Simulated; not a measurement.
## Electronic structure of C$_{3}$H$_{4}$N$_{2}$ (SMILES c1c[nH]cn1) in real space

```tsv
atom	x (Å)	y (Å)	z (Å)
C	0.0112	1.1339	-0.4683
C	0.7182	-0.0096	-0.7061
N	0.2132	-0.9294	0.1727
C	-0.7581	-0.3129	0.8892
N	-0.9053	0.9337	0.5269
H	0.1126	2.0891	-0.9594
H	1.5092	-0.2463	-1.3978
H	0.5092	-1.8845	0.2677
H	-1.3217	-0.8202	1.6580
```

Geometry: PBE0-D4/def2-TZVP.

All numbers below come from RKS PBE0-D4/def2-TZVPP.

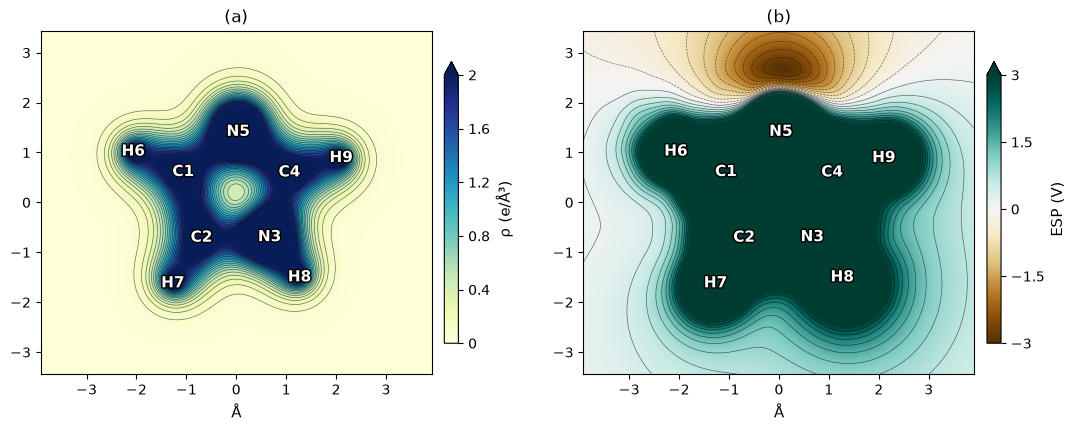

Figure 1. (a) electron density; (b) electrostatic potential on the molecular plane.

What do the fields say about this system?

The plane passes through C, N and H nuclei. C–N (1.31 Å): the density is about 2.7 e/Å³ at the midpoint. C–C (1.37 Å): ρ is about 2.3 e/Å³ halfway. N–H (1.00 Å): ρ at the midpoint is about 3 e/Å³. C–N (1.36 Å): ρ is about 2.4 e/Å³ halfway. C–H (1.08 Å): ρ at the midpoint is about 2.1 e/Å³. In this plane, outside the dense part of the molecule, the potential is most negative (−3.0 V) near N5.

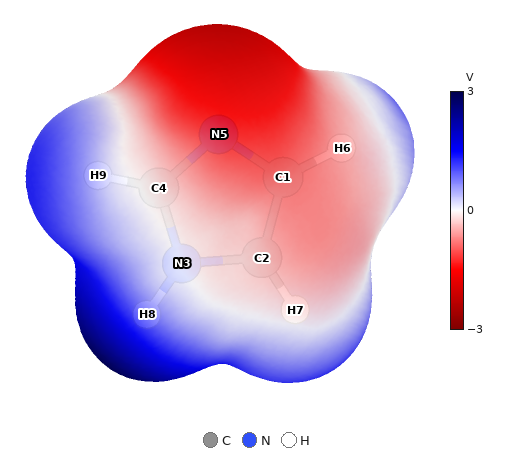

Figure 2. The electrostatic potential painted on the density surface at 0.002 e/bohr³, seen at a tilt; the colour scale runs from red (negative) to blue (positive).

Describe the electrostatic potential map.

The most negative region (about −2.1 V) lies over N5, the most positive (about +2.8 V) over H8. N5 is a likely acceptor of a hydrogen bond.

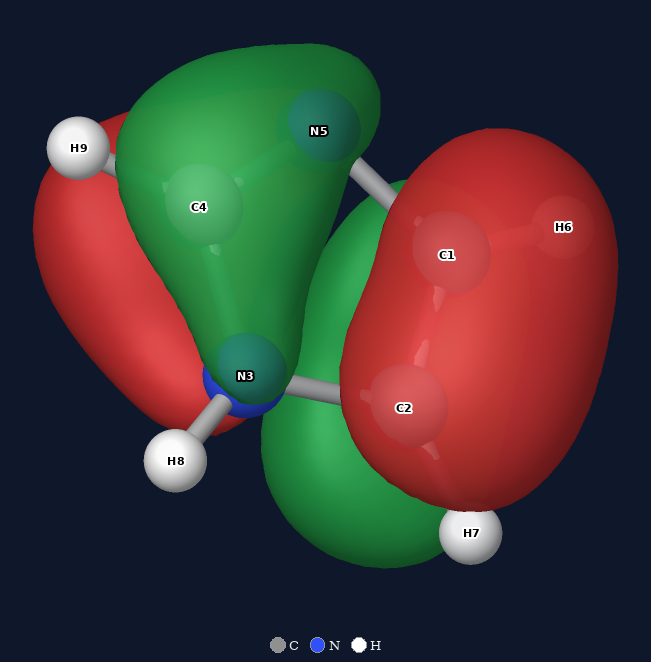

Figure 3. The HOMO at ±0.1 Å⁻³ᐟ² (green and red are the two phases), seen at a tilt.

Where does this orbital lie, and at what energy?

Its weight (Hirshfeld) is mainly on C2 (about 30 %), C1 (about 25 %), C4 (about 25 %), N5 (about 5 %) and N3 (about 5 %); it changes sign across the molecular plane (π type); π-bonding across C1–C2. Its energy is −6.70 eV.

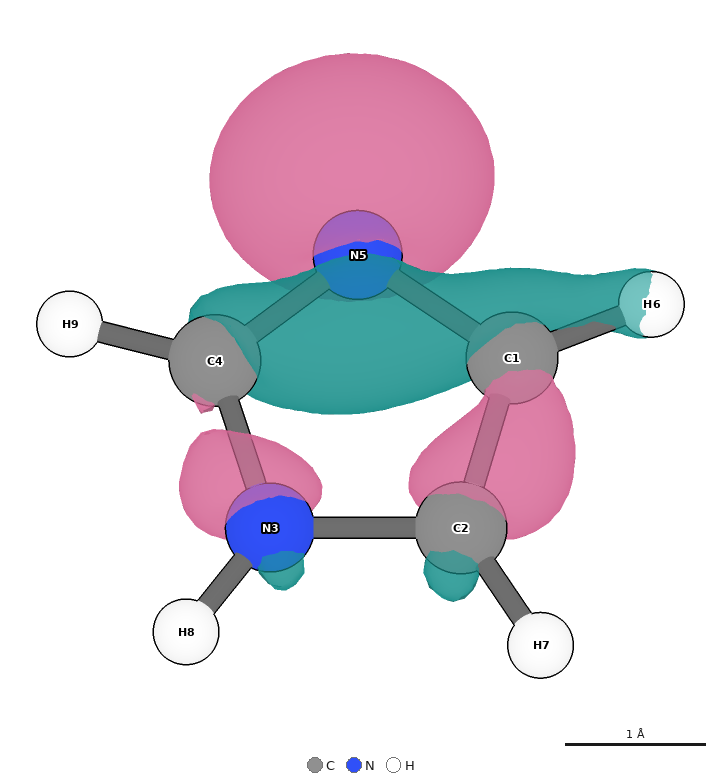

Figure 4. The HOMO−1 at ±0.15 Å⁻³ᐟ² (teal and pink are the two phases), seen at a tilt.

Where does this orbital lie, and at what energy?

Its weight (Hirshfeld) is mainly on N5 (about 70 %), C1 (about 10 %) and C4 (about 10 %); it is symmetric in the molecular plane (an in-plane orbital: σ, lone-pair or in-plane π type); largely a lone pair of N5. Its energy is −7.77 eV.

Timing: a run of the PBE0-D4/def2-TZVPP single point behind this (9 atoms in its input) needed 1.8 s of wall time on 4 threads of Intel Xeon Platinum 8259CL. Command: `dft run in.yaml --threads 4 --pin off --events-out ev --progress --plain --max-ram 10444MiB`. The host was shared with other jobs. The program was a development build.
